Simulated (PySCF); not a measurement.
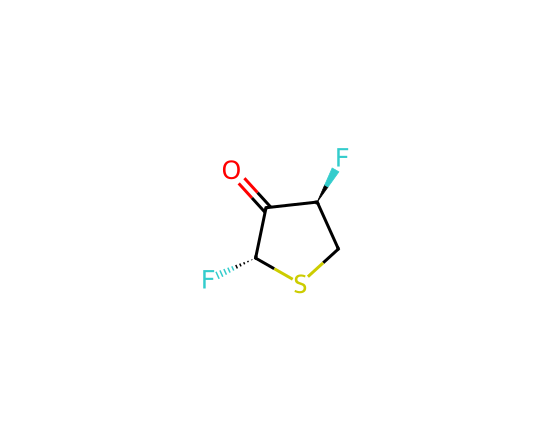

Simulated data, not a measurement (program: PySCF).

A structural formula.

> Give its SMILES.

O=C1[C@@H](F)CS[C@@H]1F

> What is the molecular formula?

C4H4F2OS.

> An optimisation with PBE0-D3(BJ)/def2-SVP gave a structure of which point group?

C1.

The PBE0-D3(BJ)/def2-SVP geometry optimisation behind this (12 atoms in its input) needed 2.4 min of wall time on one thread (processor not recorded).
